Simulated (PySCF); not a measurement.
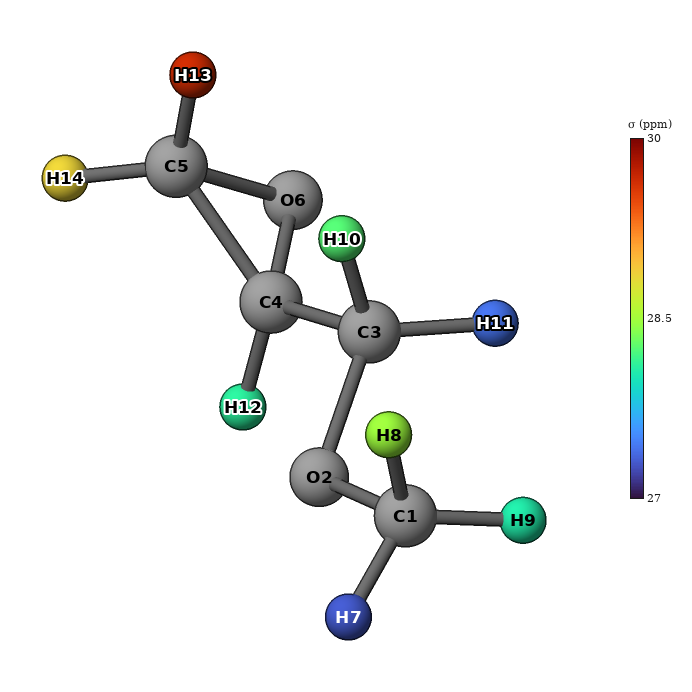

Atoms are coloured by their isotropic NMR shieldings (H only, the others grey). Geometry: a frame of a GFN2-xTB molecular-dynamics simulation, not a minimum. Level of theory: GIAO PBE0/pcSseg-1 NMR shielding, non-relativistic, gas phase (PySCF 2.14.0).

List the isotropic NMR shieldings of the H atoms.

```
atom  σ (ppm)
  H7    27.31
  H8    28.49
  H9    28.06
 H10    28.24
 H11    27.42
 H12    28.11
 H13    29.65
 H14    28.85
```

The PBE0/pcSseg-1 NMR shielding run behind this (14 atoms in its input) needed 35 s on one thread (processor not recorded).
